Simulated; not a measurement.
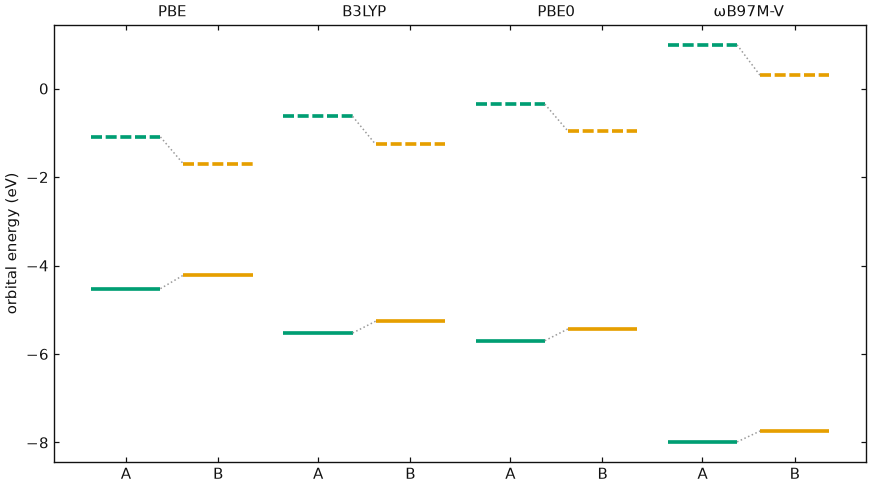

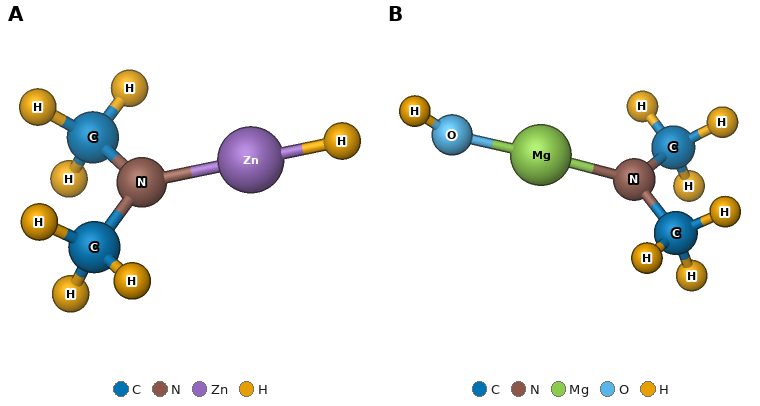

One change: A, C₂H₇NZn (SMILES C[N](C)[ZnH]), becomes B, C₂H₇MgNO (SMILES C[N](C)[Mg][OH]). ZnH on N is replaced by MgHO (bound through Mg). HOMO (solid) and LUMO (dashed) computed in def2-TZVPP at PBE0-D4/def2-TZVP geometries, both minima by their frequencies, gas phase. Empty levels above zero depend strongly on the basis.

**What does the change do to HOMO and LUMO?**

PBE: the HOMO rises by 0.31 eV, the LUMO falls by 0.61 eV, and the separation goes from 3.43 to 2.51 eV. B3LYP: the HOMO rises by 0.27 eV, the LUMO falls by 0.64 eV, and the separation goes from 4.90 to 4.00 eV. PBE0: the HOMO rises by 0.27 eV, the LUMO falls by 0.61 eV, and the separation goes from 5.35 to 4.47 eV. ωB97M-V: the HOMO rises by 0.25 eV, the LUMO falls by 0.69 eV, and the separation goes from 8.98 to 8.04 eV.

**Do the functionals agree on the effect?**

They agree on the direction for both levels; the HOMO shift lies between 0.25 and 0.31 eV and the LUMO shift between −0.69 and −0.61 eV, while the separations themselves differ by up to 5.5 eV between functionals.

Known limits of this run: one conformer of each flexible molecule.
